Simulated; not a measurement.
# Into the molecule: oligothiophene with one unit, direct metal-carbon ends, between Au electrodes

The density of states of oligothiophene with one unit, direct metal-carbon ends, between Au electrodes, layer by layer along the current (PBE). Dotted lines bound the molecule, the dashed one is the Fermi level; the scale's end colour stands for higher values too. Spin–orbit coupling is left out.

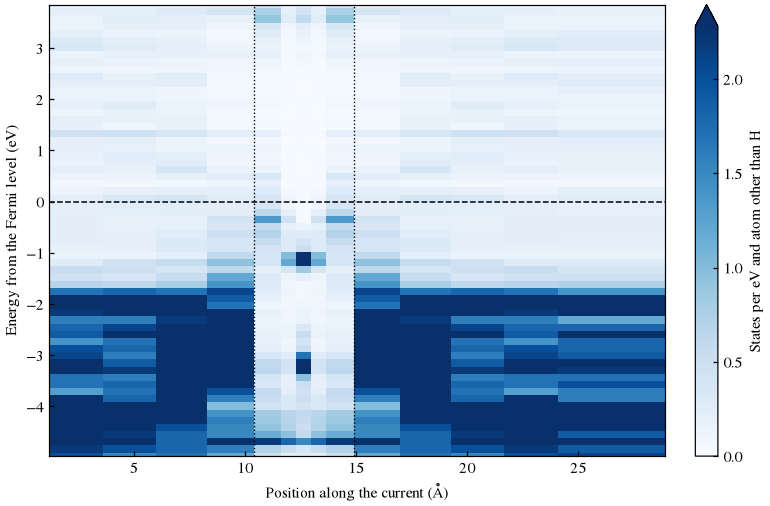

Within 0.15 eV of the Fermi level the electrodes' full layers have 0.22 to 0.32 states per eV and atom. In the molecule's layers it is 0.11 to 0.39 (C) and about 0.018 (S), counted for each atom other than hydrogen. How many electrons get through, the map alone doesn't tell. Semilocal functionals put a molecule's levels too close to the Fermi level, which as a rule makes such junctions conduct too well.

Values given without a source come from calculations.

Cost of the run (SCF, transmission and DOS, PBE, H2Au74C4S, 81 atoms, k-mesh 4×4×1, cutoff 420 eV): 2.7 min of wall time on 1 × NVIDIA GB200 with 16 threads of Arm Neoverse V2, shared host.
